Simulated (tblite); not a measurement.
Dissociation calculation of CH$_{3}$ClF$_{2}$Si

System: CH$_{3}$ClF$_{2}$Si, SMILES F[SiH](F)CCl.
Method: IPEA1-xTB, U-SCC (tblite 0.8.0).

The geometry comes from this level: GFN2-xTB.

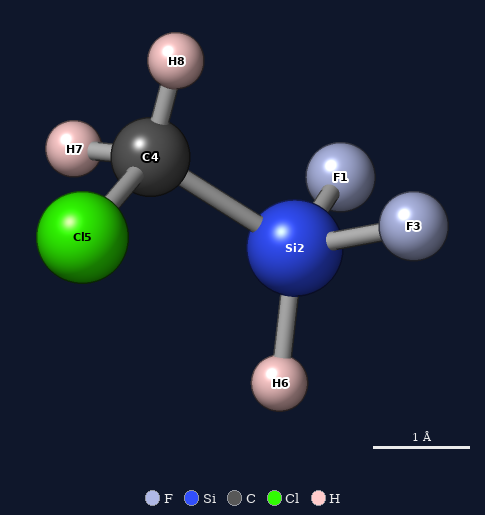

The input geometry (ball-and-stick view, seen at a tilt; atoms are numbered from 1 in the order of the input).

**Key numbers**

```tsv
quantity	value
outcome	converged
total energy	−21.347193 hartree
basis functions	39
largest force	0.788 eV/Å
HOMO	−11.95 eV
LUMO	−5.71 eV
dipole moment	2.08 D
hardware	1 thread of Intel Xeon @ 2.50GHz (Skylake/Cascade Lake), 189 GiB of memory available, shared host
peak memory	0.07 GiB
```

**The input (job.py)**
```python
import json
import numpy as np
from tblite.interface import Calculator
from tblite.interface import symbols_to_numbers

symbols = list(map(str, np.loadtxt("molecule.xyz", skiprows=2, usecols=0, dtype=str, ndmin=1)))
numbers = np.array(symbols_to_numbers(symbols))
positions = np.loadtxt("molecule.xyz", skiprows=2, usecols=(1, 2, 3), ndmin=2) / 0.5291772

def run(atoms, charge, uhf):
    calc = Calculator("IPEA1-xTB", numbers[atoms], positions[atoms], charge=charge, uhf=uhf)
    calc.set("verbosity", 0)
    calc.add("spin-polarization", 1.0)
    return calc.singlepoint()

res = run(list(range(len(numbers))), 0, 0)
a, b = [0, 1, 2, 3, 4, 5, 6], [7]  # atoms on either side of the bond
channels = [[0, 1, 0, 1], [1, 0, -1, 0]]  # charge and unpaired electrons of a, then of b
print(f"whole molecule: E = {res.get('energy'):.8f} Eh")
print("fragment a:", " ".join(symbols[i] for i in a), "  fragment b:", " ".join(symbols[i] for i in b))
de = []
for qa, na, qb, nb in channels:
    ea, eb = run(a, qa, na).get("energy"), run(b, qb, nb).get("energy")
    de.append(float(ea + eb - res.get("energy")))
    print(f"a({qa:+d}, {na}) + b({qb:+d}, {nb}): E(a) = {ea:.6f}, E(b) = {eb:.6f} Eh, snapping energy {de[-1] * 2625.4996:.3f} kJ/mol")
out = {k: np.asarray(res.get(k)).tolist() for k in ("energy", "gradient", "charges", "dipole", "orbital-energies", "orbital-occupations")}
out.update(symbols=symbols, positions=(positions * 0.529177210903).tolist(), snap=de)
json.dump(out, open("results.json", "w"))
```

**File molecule.xyz**
```
8

F     -0.112730    -1.117290     1.786310
Si     0.486400    -0.021870     0.788250
F      1.904910    -0.641460     0.410540
C     -0.617930     0.000530    -0.755770
Cl    -0.120740     1.307930    -1.878760
H      0.676380     1.221160     1.487100
H     -1.664230     0.181480    -0.518450
H     -0.552060    -0.930490    -1.319220
```

Run as:
```bash
python job.py
```

**Log**
```
whole molecule: E = -21.34719260 Eh
fragment a: F Si F C Cl H H   fragment b: H
a(+0, 1) + b(+0, 1): E(a) = -20.682709, E(b) = -0.422487 Eh, snapping energy 635.362 kJ/mol
a(+1, 0) + b(-1, 0): E(a) = -20.189633, E(b) = -0.620929 Eh, snapping energy 1408.922 kJ/mol
```

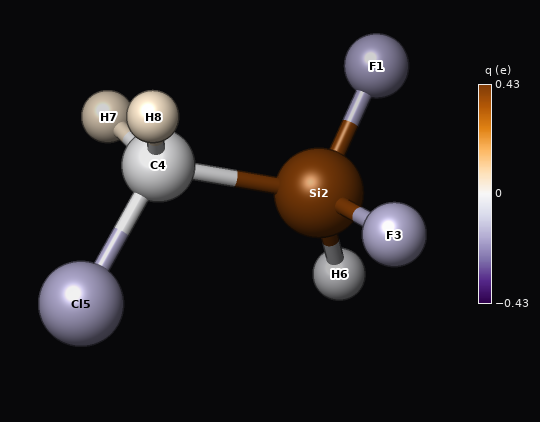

Mulliken charges, as the colour of each atom (ball-and-stick view, seen at a tilt; atoms are numbered from 1 in the order of the input). By element: F −0.17 to −0.16, Si +0.41, C −0.01, Cl −0.17 and H −0.02 to +0.06 e.

The tblite run behind this (8 atoms in its input) took 0.49 s (wall time) on one thread of Intel Xeon at 2.5 GHz (Skylake/Cascade Lake). The machine was shared with other jobs, which can slow a run.
